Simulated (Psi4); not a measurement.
Single-point calculation of C₆H₁₀O₂ (charge +1) (part 1 of 3)

System: C₆H₁₀O₂, charge +1, multiplicity 2.
Method: B3LYP/def2-SVP, UKS (Psi4 1.11).

The geometry is that of the parent species in another charge or spin state. The geometry comes from this level: PBE0-D4/def2-TZVP.

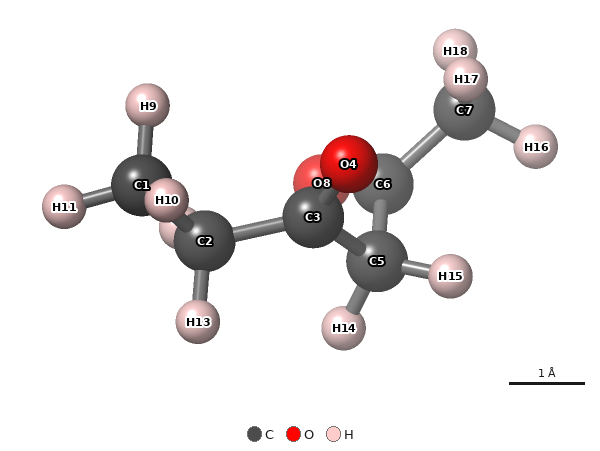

**Figure 1.** The input geometry (ball-and-stick view, seen at a tilt; atoms are numbered from 1 in the order of the input).

Key numbers:

- outcome: converged
- total energy: −384.489843 hartree
- basis functions: 162
- ⟨S²⟩: 0.764
- hardware: 1 thread of Intel Xeon @ 2.60GHz (Ice Lake), 24 GiB of memory available, shared host
- wall time: 2.6 min
- peak memory: 1.5 GiB

The input (calc.in):
```
memory 2200 MB

molecule {
  1 2
  C      2.715660    -0.198110     0.597820
  C      1.608490     0.373780    -0.259560
  C      0.301860     0.542600     0.463330
  O      0.163550     0.337450     1.642900
  C     -0.885390     0.940330    -0.403210
  C     -1.571760    -0.347670    -0.837730
  C     -2.616660    -0.878480     0.095220
  O     -1.244000    -0.907030    -1.853290
  H      2.450350    -1.190540     0.965690
  H      2.900480     0.431730     1.469070
  H      3.641890    -0.280230     0.026730
  H      1.407390    -0.241900    -1.145380
  H      1.877820     1.359300    -0.661480
  H     -0.557630     1.471190    -1.296740
  H     -1.555770     1.554800     0.198170
  H     -3.479510    -0.205330     0.090770
  H     -2.228490    -0.886440     1.117640
  H     -2.928300    -1.875470    -0.209950
  symmetry c1
  no_reorient
  no_com
}

set reference uks
set puream true
set e_convergence 1e-09
set d_convergence 1e-08
set scf_type df
set dft_radial_points 99
set dft_spherical_points 590
set maxiter 100

result, w = energy('b3lyp/def2-SVP', return_wfn=True)
oeprop(w, 'WIBERG_LOWDIN_INDICES', 'DIPOLE', 'LOWDIN_CHARGES')
```

Run as:
```bash
psi4 -n 1 calc.in calc.out
```

Output:
```
Psi4 1.11 release

   => Loading Basis Set <=

    Name: DEF2-SVP
    Role: ORBITAL
    Keyword: BASIS

         ---------------------------------------------------------
                                   SCF
                              UKS Reference
                        1 Threads,   2098 MiB Core
         ---------------------------------------------------------

  ==> Geometry <==

    Molecular point group: c1
    Full point group: C1

    Geometry (in Angstrom), charge = 1, multiplicity = 2:

       Center              X                  Y                   Z               Mass
    ------------   -----------------  -----------------  -----------------  -----------------
         C            2.715660000000    -0.198110000000     0.597820000000    12.000000000000
         C            1.608490000000     0.373780000000    -0.259560000000    12.000000000000
         C            0.301860000000     0.542600000000     0.463330000000    12.000000000000
         O            0.163550000000     0.337450000000     1.642900000000    15.994914619570
         C           -0.885390000000     0.940330000000    -0.403210000000    12.000000000000
         C           -1.571760000000    -0.347670000000    -0.837730000000    12.000000000000
         C           -2.616660000000    -0.878480000000     0.095220000000    12.000000000000
         O           -1.244000000000    -0.907030000000    -1.853290000000    15.994914619570
         H            2.450350000000    -1.190540000000     0.965690000000     1.007825032230
         H            2.900480000000     0.431730000000     1.469070000000     1.007825032230
         H            3.641890000000    -0.280230000000     0.026730000000     1.007825032230
         H            1.407390000000    -0.241900000000    -1.145380000000     1.007825032230
         H            1.877820000000     1.359300000000    -0.661480000000     1.007825032230
         H           -0.557630000000     1.471190000000    -1.296740000000     1.007825032230
         H           -1.555770000000     1.554800000000     0.198170000000     1.007825032230
         H           -3.479510000000    -0.205330000000     0.090770000000     1.007825032230
         H           -2.228490000000    -0.886440000000     1.117640000000     1.007825032230
         H           -2.928300000000    -1.875470000000    -0.209950000000     1.007825032230

  Running in c1 symmetry.

  Rotational constants: A =      0.11812  B =      0.04150  C =      0.03611 [cm^-1]
  Rotational constants: A =   3541.25622  B =   1244.27925  C =   1082.50454 [MHz]
  Nuclear repulsion =  373.195529130977832

  Charge       = 1
  Multiplicity = 2
  Electrons    = 61
  Nalpha       = 31
  Nbeta        = 30

  ==> Algorithm <==

  SCF Algorithm Type is DF.
  DIIS enabled.
  MOM disabled.
  Fractional occupation disabled.
  Guess Type is SAD.
  Energy threshold   = 1.00e-09
  Density threshold  = 1.00e-08
  Integral threshold = 1.00e-12

  ==> Primary Basis <==

  Basis Set: DEF2-SVP
    Blend: DEF2-SVP
    Number of shells: 78
    Number of basis functions: 162
    Number of Cartesian functions: 170
    Spherical Harmonics?: true
    Max angular momentum: 2

  ==> DFT Potential <==

   => LibXC <=

    Version 7.1.2

   => Composite Functional: B3LYP <=

    B3LYP Hyb-GGA Exchange-Correlation Functional

    Deriv               =              1
    GGA                 =           TRUE
    Meta                =          FALSE

    Exchange Hybrid     =           TRUE
    MP2 Hybrid          =          FALSE

   => Exchange Functionals <=

    0.0800   Slater exchange
    0.7200         Becke 88

   => Exact (HF) Exchange <=

    0.2000               HF

   => Correlation Functionals <=

    0.1900   Vosko, Wilk & Nusair (VWN5_RPA)
    0.8100   Lee, Yang & Parr

   => LibXC Density Thresholds  <==

    XC_HYB_GGA_XC_B3LYP:  1.00E-15

   => Molecular Quadrature <=

    Radial Scheme          =       TREUTLER
    Pruning Scheme         =           NONE
    Nuclear Scheme         =       TREUTLER

    Blocking Scheme        =         OCTREE
    BS radius alpha        =              1
    Pruning alpha          =              1
    Radial Points          =             99
    Spherical Points       =            590
    Total Points           =         973260
    Total Blocks           =           6605
    Max Points             =            256
    Max Functions          =            155
    Weights Tolerance      =       1.00E-15

   => Loading Basis Set <=

    Name: (DEF2-SVP AUX)
    Role: JKFIT
    Keyword: DF_BASIS_SCF

  ==> Integral Setup <==

  DFHelper Memory: AOs need 0.152 GiB; user supplied 0.152 GiB.
  SCF_SUBTYPE=INCORE selected. In-core MEM_DF algorithm will be used.
  Using in-core AOs.

  ==> MemDFJK: Density-Fitted J/K Matrices <==

    J tasked:                   Yes
    K tasked:                   Yes
    wK tasked:                   No
    Memory [MiB]:               155
    Algorithm:                 Core
    Schwarz Cutoff:           1E-12
    Mask sparsity (%):       7.7275
    Fitting Condition:        1E-10

   => Auxiliary Basis Set <=

  Basis Set: (DEF2-SVP AUX)
    Blend: DEF2-UNIVERSAL-JKFIT
    Number of shells: 260
    Number of basis functions: 784
    Number of Cartesian functions: 920
    Spherical Harmonics?: true
    Max angular momentum: 4

  Cached 33.3% of DFT collocation blocks in 1.008 [GiB].

  Minimum eigenvalue in the overlap matrix is 1.7057810515E-03.
  Reciprocal condition number of the overlap matrix is 2.6815295873E-04.
    Using symmetric orthogonalization.

  ==> Pre-Iterations <==

  SCF Guess: Superposition of Atomic Densities via on-the-fly atomic UHF (no occupation information).

   -------------------------
    Irrep   Nso     Nmo
   -------------------------
     A        162     162
   -------------------------
    Total     162     162
   -------------------------

  ==> Iterations <==

                           Total Energy        Delta E     RMS |[F,P]|

   @DF-UKS iter SAD:  -384.05176211939749   -3.84052e+02   0.00000e+00
   @DF-UKS iter   1:  -384.06484256185763   -1.30804e-02   5.62985e-03 ADIIS/DIIS
   @DF-UKS iter   2:  -383.94763256079466    1.17210e-01   6.11503e-03 ADIIS/DIIS
   @DF-UKS iter   3:  -384.47223792980725   -5.24605e-01   1.08172e-03 ADIIS/DIIS
   @DF-UKS iter   4:  -384.45452591607244    1.77120e-02   1.63836e-03 ADIIS/DIIS
   @DF-UKS iter   5:  -384.48700488396298   -3.24790e-02   4.76875e-04 ADIIS/DIIS
   @DF-UKS iter   6:  -384.48965579706487   -2.65091e-03   1.11854e-04 ADIIS/DIIS
   @DF-UKS iter   7:  -384.48974304689892   -8.72498e-05   8.01295e-05 DIIS
   @DF-UKS iter   8:  -384.48981059688901   -6.75500e-05   4.27481e-05 DIIS
   @DF-UKS iter   9:  -384.48983296513552   -2.23682e-05   2.13918e-05 DIIS
   @DF-UKS iter  10:  -384.48983861123651   -5.64610e-06   1.57835e-05 DIIS
   @DF-UKS iter  11:  -384.48984218837717   -3.57714e-06   6.27845e-06 DIIS
   @DF-UKS iter  12:  -384.48984265884008   -4.70463e-07   3.15516e-06 DIIS
   @DF-UKS iter  13:  -384.48984277424972   -1.15410e-07   1.56778e-06 DIIS
   @DF-UKS iter  14:  -384.48984280272680   -2.84771e-08   7.41529e-07 DIIS
   @DF-UKS iter  15:  -384.48984281003948   -7.31268e-09   1.93311e-07 DIIS
   @DF-UKS iter  16:  -384.48984281104913   -1.00965e-09   8.33995e-08 DIIS
   @DF-UKS iter  17:  -384.48984281118095   -1.31820e-10   2.16940e-08 DIIS
   @DF-UKS iter  18:  -384.48984281119544   -1.44951e-11   1.20393e-08 DIIS
   @DF-UKS iter  19:  -384.48984281119965   -4.20641e-12   9.55937e-09 DIIS
  Energy and wave function converged.

  ==> Post-Iterations <==

   Electrons on quadrature grid:
      Nalpha   =   30.9999983285 ; deviation = -1.672e-06
      Nbeta    =   29.9999983211 ; deviation = -1.679e-06
      Ntotal   =   60.9999966496 ; deviation = -3.350e-06

   @Spin Contamination Metric:   1.372362051E-02
   @S^2 Expected:                7.500000000E-01
   @S^2 Observed:                7.637236205E-01
   @S   Expected:                5.000000000E-01
   @S   Observed:                5.000000000E-01

    Orbital Energies [Eh]
    ---------------------

    Alpha Occupied:

       1A    -19.412450     2A    -19.409198     3A    -10.520231
       4A    -10.519181     5A    -10.441631     6A    -10.396548
       7A    -10.392138     8A    -10.337411     9A     -1.310147
      10A     -1.304261    11A     -1.026330    12A     -0.972251
      13A     -0.932276    14A     -0.833713    15A     -0.774622
      16A     -0.746041    17A     -0.716877    18A     -0.712409
      19A     -0.696668    20A     -0.677606    21A     -0.655708
      22A     -0.646384    23A     -0.628262    24A     -0.605669
      25A     -0.590580    26A     -0.587032    27A     -0.562196
      28A     -0.542576    29A     -0.522079    30A     -0.520357
      31A     -0.512575

    Alpha Virtual:

      32A     -0.275475    33A     -0.225788    34A     -0.113910
      35A     -0.092597    36A     -0.076432    37A     -0.058794
      38A     -0.054292    39A     -0.042462    40A     -0.030950
      41A     -0.026513    42A     -0.021478    43A      0.002997
      44A      0.016254    45A      0.024489    46A      0.041515
      47A      0.056534    48A      0.080439    49A      0.093924
      50A      0.124633    51A      0.232141    52A      0.245565
      53A      0.249914    54A      0.263693    55A      0.273559
      56A      0.280089    57A      0.299297    58A      0.331969
      59A      0.347953    60A      0.373995    61A      0.394044
      62A      0.410507    63A      0.418744    64A      0.434090
      65A      0.450503    66A      0.457222    67A      0.465385
      68A      0.478517    69A      0.480565    70A      0.490225
      71A      0.493163    72A      0.499064    73A      0.513822
      74A      0.526609    75A      0.538886    76A      0.541270
      77A      0.545791    78A      0.549583    79A      0.612900
      80A      0.656529    81A      0.692599    82A      0.700833
      83A      0.726939    84A      0.802853    85A      0.819073
      86A      0.843209    87A      0.892419    88A      0.903140
      89A      0.928034    90A      0.954373    91A      1.002799
      92A      1.069608    93A      1.118583    94A      1.124453
      95A      1.165503    96A      1.188492    97A      1.244020
      98A      1.333168    99A      1.347290   100A      1.382681
     101A      1.390393   102A      1.393704   103A      1.405214
     104A      1.424738   105A      1.441097   106A      1.459922
     107A      1.524109   108A      1.550473   109A      1.560786
     110A      1.570613   111A      1.591578   112A      1.597869
     113A      1.606867   114A      1.608591   115A      1.643613
     116A      1.672318   117A      1.681595   118A      1.695947
     119A      1.735654   120A      1.757145   121A      1.771385
     122A      1.788951   123A      1.817084   124A      1.821573
     125A      1.863172   126A      1.870353   127A      1.909488
     128A      1.964454   129A      2.026108   130A      2.098625
     131A      2.124265   132A      2.140164   133A      2.183871
     134A      2.221725   135A      2.236425   136A      2.259074
     137A      2.271746   138A      2.309654   139A      2.350455
     140A      2.374398   141A      2.394677   142A      2.415952
     143A      2.436976   144A      2.477814   145A      2.500187
     146A      2.539108   147A      2.582963   148A      2.630522
     149A      2.637264   150A      2.682991   151A      2.730807
     152A      2.761540   153A      2.767956   154A      2.812735
     155A      2.832569   156A      2.864628   157A      2.927195
     158A      2.936345   159A      3.135935   160A      3.153033
     161A      3.375786   162A      3.380544

    Beta Occupied:

       1A    -19.401732     2A    -19.398666     3A    -10.520957
       4A    -10.519783     5A    -10.438552     6A    -10.395011
       7A    -10.390769     8A    -10.337353     9A     -1.291582
      10A     -1.285095    11A     -1.016718    12A     -0.966249
      13A     -0.925824    14A     -0.828196    15A     -0.760491
      16A     -0.739211    17A     -0.706826    18A     -0.697051
      19A     -0.688976    20A     -0.659714    21A     -0.651288
      22A     -0.638504    23A     -0.622025    24A     -0.599298
      25A     -0.587992    26A     -0.579404    27A     -0.554223
      28A     -0.535424    29A     -0.520658    30A     -0.469728

    Beta Virtual:
```
